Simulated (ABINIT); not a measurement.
**HfC: dielectric calculation (part 1 of 3)**

System: HfC (4 atoms in the cell).
Method: Kohn-Sham DFT of a periodic cell, LDA-PZ, PseudoDojo NC SR LDA v0.4.1 standard, no spin polarisation (ABINIT 10.8.3).

The structure was made by swapping elements on the sites of another compound; it need not be a known phase.

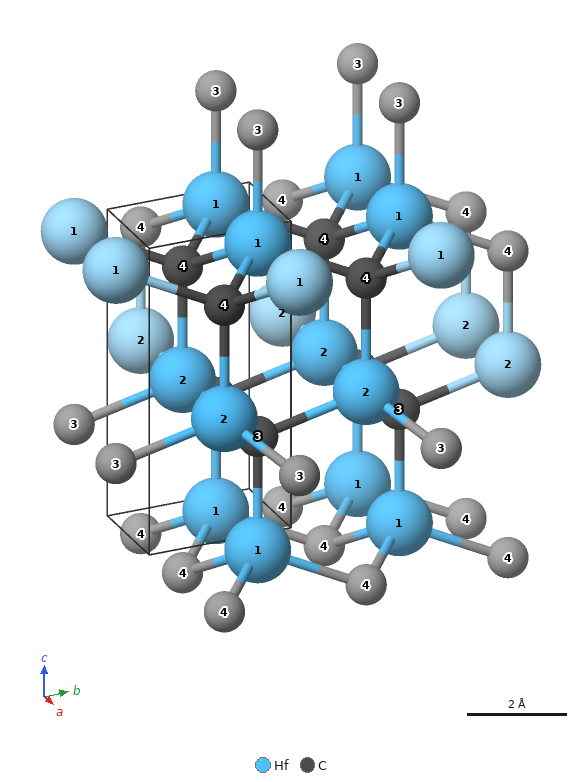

**Figure 1.** The input geometry (ball-and-stick view of the cell of the calculation, repeated 2 × 2 × 1, seen slightly off an axis; neighbours outside the cell are drawn fainter; atoms are numbered from 1 in the order of the input). An atom can appear more than once, as a periodic image. Near neighbours in the periodic cell (some may lie outside the picture): Hf has 4 C at 2.34 to 2.39 Å; C has 4 Hf at 2.34 to 2.39 Å.

### Input
```
# Datasets
ndtset 3

# Pseudopotentials
pp_dirpath "./"
pseudos "Hf.upf, C.upf"

# Structure
acell 3*1.0 Angstrom
rprim
     3.8906683800     0.0000000000     0.0000000000
    -1.9453341900     3.3694176600     0.0000000000
     0.0000000000     0.0000000000     6.3373305500
ntypat 2
znucl 72 6
natom 4
typat 1 1 2 2
xred
            1/3            2/3            0.0
            2/3            1/3            1/2
            1/3            2/3   0.3700000000
            2/3            1/3   0.8700000000

# Plane-wave basis
ecut 41.0

# k points
ngkpt 4 4 2
nshiftk 1
shiftk 0.0 0.0 0.5

# Exchange and correlation
ixc 2

# Bands and occupations
nband 16
occopt 1

# SCF cycle
nstep 80
diemac 6.0

# Output
prteig 0
prtebands 0
prtwf 0
prtden 0
prtpot 0

# Dataset 1: ground state
kptopt1 1
tolvrs1 1.0e-15
prtwf1 1

# Dataset 2: derivatives of the wave functions by k
iscf2 -3
rfelfd2 2
rfdir2 1 1 1
getwfk2 1
kptopt2 2
nqpt2 1
qpt2 0.0 0.0 0.0
tolwfr2 1.0e-18
prtwf2 1

# Dataset 3: response at q = 0 to electric field
rfelfd3 3
rfdir3 1 1 1
getwfk3 1
getddk3 2
kptopt3 2
nqpt3 1
qpt3 0.0 0.0 0.0
tolvrs3 1.0e-10
```

### File mrgddb.in
```
merged_DDB
HfC
2
runo_DS1_DDB
runo_DS3_DDB
```

### File anaddb.abi
```
ddb_filepath "merged_DDB"
output_file "anaddb.abo"
outdata_prefix "ana"
asr 1
chneut 1
dipdip 1
dieflag 2
enunit 0
```

Machine: 1 thread of AMD EPYC 7571, 176 GiB of memory available, shared host.

Launched with:
```bash
abinit run.abi > log 2>&1
mrgddb < mrgddb.in > mrgddb.log 2>&1
anaddb anaddb.abi > anaddb.log 2>&1
```

### The program's output
```
.Version 10.8.3 of ABINIT
 DATASET    1 : space group P6_3 m c (#186); Bravais hP (primitive hexag.)
================================================================================
 Values of the parameters that define the memory need for DATASET  1.
     intxc =       0    ionmov =       0      iscf =       7    lmnmax =       8
     lnmax =       8     mgfft =      72  mpssoang =       4    mqgrid =    3452
     natom =       4  nloc_mem =       1    nspden =       1   nspinor =       1
    nsppol =       1      nsym =      12    n1xccc =    2501    ntypat =       2
    occopt =       1   xclevel =       1
       mpw =        7049          nfft =      145800          nkpt =           4
================================================================================
================================================================================

 DATASET    2 : space group P6_3 m c (#186); Bravais hP (primitive hexag.)
================================================================================
 Values of the parameters that define the memory need for DATASET  2 (RF).
     intxc =       0      iscf =      -3    lmnmax =       8     lnmax =       8
     mgfft =      72  mpssoang =       4    mqgrid =    3452     natom =       4
  nloc_mem =       1    nspden =       1   nspinor =       1    nsppol =       1
      nsym =      12    n1xccc =    2501    ntypat =       2    occopt =       1
   xclevel =       1
      nfft =      145800          nkpt =          16
================================================================================
================================================================================

 DATASET    3 : space group P6_3 m c (#186); Bravais hP (primitive hexag.)
================================================================================
 Values of the parameters that define the memory need for DATASET  3 (RF).
     intxc =       0      iscf =       7    lmnmax =       8     lnmax =       8
     mgfft =      72  mpssoang =       4    mqgrid =    3452     natom =       4
  nloc_mem =       1    nspden =       1   nspinor =       1    nsppol =       1
      nsym =      12    n1xccc =    2501    ntypat =       2    occopt =       1
   xclevel =       1
      nfft =      145800          nkpt =          16
================================================================================
================================================================================

--------------------------------------------------------------------------------
------------- Echo of variables that govern the present computation ------------
--------------------------------------------------------------------------------
 -outvars: echo values of preprocessed input variables --------
            acell      1.8897261259E+00  1.8897261259E+00  1.8897261259E+00 Bohr
              amu      1.78490000E+02  1.20110000E+01
           diemac      6.00000000E+00
             ecut      4.10000000E+01 Hartree
           getddk1          0
           getddk2          0
           getddk3          2
           getwfk1          0
           getwfk2          1
           getwfk3          1
             iscf1          7
             iscf2         -3
             iscf3          7
              ixc           2
           jdtset        1    2    3
           kptopt1          1
           kptopt2          2
           kptopt3          2
         kptrlatt        4    0    0      0    4    0      0    0    2
          kptrlen      2.39516382E+01
            natom           4
            nband1         16
            nband2         16
            nband3         16
           ndtset           3
            ngfft          45      45      72
             nkpt1          4
             nkpt2         16
             nkpt3         16
             nqpt1          0
             nqpt2          1
             nqpt3          1
            nstep          80
             nsym          12
           ntypat           2
        optdriver1          0
        optdriver2          1
        optdriver3          1
           prtden           0
        prtebands           0
           prteig           0
            prtwf1          1
            prtwf2          1
            prtwf3          0
           rfelfd1          0
           rfelfd2          2
           rfelfd3          3
            rprim      3.8906683800E+00  0.0000000000E+00  0.0000000000E+00
                      -1.9453341900E+00  3.3694176600E+00  0.0000000000E+00
                       0.0000000000E+00  0.0000000000E+00  6.3373305500E+00
           shiftk      0.00000000E+00  0.00000000E+00  5.00000000E-01
          spgroup         186
           tolvrs1     1.00000000E-15
           tolvrs2     0.00000000E+00
           tolvrs3     1.00000000E-10
           tolwfr1     0.00000000E+00
           tolwfr2     1.00000000E-18
           tolwfr3     0.00000000E+00
            typat      1  1  2  2
           xangst     -2.8796730778E-16  2.2462784400E+00  0.0000000000E+00
                       1.9453341900E+00  1.1231392200E+00  3.1686652750E+00
                      -2.8796730778E-16  2.2462784400E+00  2.3448123035E+00
                       1.9453341900E+00  1.1231392200E+00  5.5134775785E+00
            xcart     -5.4417934491E-16  4.2448510541E+00  0.0000000000E+00
                       3.6761488425E+00  2.1224255271E+00  5.9879095544E+00
                      -5.4417934491E-16  4.2448510541E+00  4.4310530703E+00
                       3.6761488425E+00  2.1224255271E+00  1.0418962625E+01
             xred      3.3333333333E-01  6.6666666667E-01  0.0000000000E+00
                       6.6666666667E-01  3.3333333333E-01  5.0000000000E-01
                       3.3333333333E-01  6.6666666667E-01  3.7000000000E-01
                       6.6666666667E-01  3.3333333333E-01  8.7000000000E-01
            znucl       72.00000    6.00000

================================================================================

 chkinp: Checking input parameters for consistency, jdtset=   1.

 chkinp: Checking input parameters for consistency, jdtset=   2.

 chkinp: Checking input parameters for consistency, jdtset=   3.

================================================================================
== DATASET  1 ==================================================================

--- !DatasetInfo
iteration_state: {dtset: 1, }
dimensions: {natom: 4, nkpt: 4, mband: 16, nsppol: 1, nspinor: 1, nspden: 1, mpw: 7049, }
cutoff_energies: {ecut:  41.0, pawecutdg:  -1.0, }
electrons: {nelect:   3.20000000E+01, charge:   0.00000000E+00, occopt:   1.00000000E+00, tsmear:   1.00000000E-02, }
meta: {optdriver: 0, ionmov: 0, optcell: 0, iscf: 7, paral_kgb: 0, }
...

 Exchange-correlation functional for the present dataset will be:
  LDA: Perdew-Zunger-Ceperley-Alder - ixc=2
  J.P.Perdew and A.Zunger, PRB 23, 5048 (1981)

 Real(R)+Recip(G) space primitive vectors, cartesian coordinates (Bohr,Bohr^-1):
 R(1)=  7.3522977  0.0000000  0.0000000  G(1)=  0.1360119  0.0785265  0.0000000
 R(2)= -3.6761488  6.3672766  0.0000000  G(2)=  0.0000000  0.1570530  0.0000000
 R(3)=  0.0000000  0.0000000 11.9758191  G(3)=  0.0000000  0.0000000  0.0835016
 Unit cell volume ucvol=  5.6063735E+02 bohr^3
 Angles (23,13,12)=  9.00000000E+01  9.00000000E+01  1.20000000E+02 degrees

 getcut: wavevector=  0.0000  0.0000  0.0000  ngfft=  45  45  72
         ecut(hartree)=     41.000   => boxcut(ratio)=   2.07622

--- Pseudopotential description ------------------------------------------------
- pspini: atom type   1  psp file is ./Hf.upf
  72.00000  12.00000  180309                  znucl, zion, pspdat
12 -1012 3 -1 1618                            pspcod,pspxc,lmax,lloc,mmax
     nproj     2     2     2     2

- pspini: atom type   2  psp file is ./C.upf
   6.00000   4.00000  180309                  znucl, zion, pspdat
12 -1012 1 -1 1234                            pspcod,pspxc,lmax,lloc,mmax
     nproj     2     2     0     0

   1.68252346E+03                                ecore*ucvol(ha*bohr**3)
--------------------------------------------------------------------------------

================================================================================

--- !BeginCycle
iteration_state: {dtset: 1, }
solver: {iscf: 7, nstep: 80, nline: 4, wfoptalg: 0, }
tolerances: {tolvrs: 1.00E-15, }
...

     iter   Etot(hartree)      deltaE(h)  residm     vres2
 ETOT  1  -124.38563706107    -1.244E+02 9.101E-02 2.223E+03
 ETOT  2  -124.26430434042     1.213E-01 1.094E-02 3.557E+03
 ETOT  3  -124.88575535551    -6.215E-01 6.890E-03 8.226E+01
 ETOT  4  -124.89998967900    -1.423E-02 7.346E-04 1.673E+01
 ETOT  5  -124.90235000230    -2.360E-03 4.578E-05 8.560E-01
 ETOT  6  -124.90247884698    -1.288E-04 6.929E-06 3.016E-03
 ETOT  7  -124.90248114683    -2.300E-06 7.226E-07 2.042E-03
 ETOT  8  -124.90248161134    -4.645E-07 1.131E-07 7.137E-05
 ETOT  9  -124.90248165165    -4.032E-08 1.309E-08 1.748E-06
 ETOT 10  -124.90248165590    -4.242E-09 2.036E-09 6.878E-08
 ETOT 11  -124.90248165644    -5.452E-10 2.373E-10 9.731E-10
 ETOT 12  -124.90248165652    -7.537E-11 3.796E-11 2.626E-10
 ETOT 13  -124.90248165652    -8.001E-12 4.381E-12 1.155E-11
 ETOT 14  -124.90248165653    -3.183E-12 7.136E-13 4.000E-12
 ETOT 15  -124.90248165653     9.379E-13 8.176E-14 1.775E-13
 ETOT 16  -124.90248165653    -1.137E-13 1.352E-14 7.722E-14
 ETOT 17  -124.90248165653     6.395E-13 1.542E-15 1.468E-15
 ETOT 18  -124.90248165653    -2.814E-12 2.576E-16 4.434E-16

 At SCF step   18       vres2   =  4.43E-16 < tolvrs=  1.00E-15 =>converged.

 Cartesian components of stress tensor (hartree/bohr^3)
  sigma(1 1)=  1.00716724E-03  sigma(3 2)=  0.00000000E+00
  sigma(2 2)=  1.00716722E-03  sigma(3 1)=  0.00000000E+00
  sigma(3 3)=  1.17526470E-03  sigma(2 1)=  0.00000000E+00

--- !ResultsGS
iteration_state: {dtset: 1, }
comment   : Summary of ground state results
lattice_vectors:
- [  7.3522977,   0.0000000,   0.0000000, ]
- [ -3.6761488,   6.3672766,   0.0000000, ]
- [  0.0000000,   0.0000000,  11.9758191, ]
lattice_lengths: [   7.35230,    7.35230,   11.97582, ]
lattice_angles: [ 90.000,  90.000, 120.000, ] # degrees, (23, 13, 12)
lattice_volume:   5.6063735E+02
convergence: {deltae: -2.814E-12, res2:  4.434E-16, residm:  2.576E-16, diffor: null, }
etotal    :  -1.24902482E+02
entropy   :   0.00000000E+00
fermie    :   1.69340831E-01
cartesian_stress_tensor: # hartree/bohr^3
- [  1.00716724E-03,   0.00000000E+00,   0.00000000E+00, ]
- [  0.00000000E+00,   1.00716722E-03,   0.00000000E+00, ]
- [  0.00000000E+00,   0.00000000E+00,   1.17526470E-03, ]
pressure_GPa:  -3.1280E+01
xred      :
- [  3.3333E-01,   6.6667E-01,   0.0000E+00, Hf]
- [  6.6667E-01,   3.3333E-01,   5.0000E-01, Hf]
- [  3.3333E-01,   6.6667E-01,   3.7000E-01,  C]
- [  6.6667E-01,   3.3333E-01,   8.7000E-01,  C]
cartesian_forces: # hartree/bohr
- [ -0.00000000E+00,  -0.00000000E+00,  -9.59255039E-03, ]
- [ -0.00000000E+00,  -0.00000000E+00,  -9.59255039E-03, ]
- [ -1.87510682E-26,  -1.08259343E-26,   9.59255039E-03, ]
- [  1.87510682E-26,   1.08259343E-26,   9.59255039E-03, ]
force_length_stats: {min:   9.59255039E-03, max:   9.59255039E-03, mean:   9.59255039E-03, }
...

 Integrated electronic density in atomic spheres:
```

Cost: the ABINIT run behind this (4 atoms in its input) needed 21 min of wall time on one thread of AMD EPYC 7571. The machine was shared, so the time is rough.
